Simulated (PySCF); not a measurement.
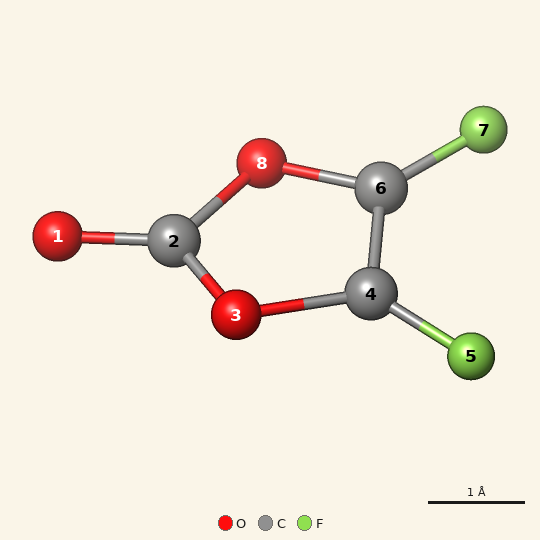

Orthographic view with a scale bar. Geometry: a distorted geometry made from a computed GFN2-xTB structure, not a minimum.

Give an XYZ file in the frame of the picture: x to the right, y up, z towards the viewer, origin at the mean of the atomic positions.

```xyz
8
C3F2O3
O   -2.58   0.04  -0.11
C   -1.37   0.00  -0.01
O   -0.72  -0.78   0.68
C    0.70  -0.56   0.43
F    1.74  -1.21   0.80
C    0.80   0.54  -0.33
F    1.87   1.16  -0.69
O   -0.45   0.81  -0.76
```

Timing: the PBE0/pcSseg-1 NMR shielding run behind this (8 atoms in its input) took 11 s of wall time on one thread (processor not recorded).
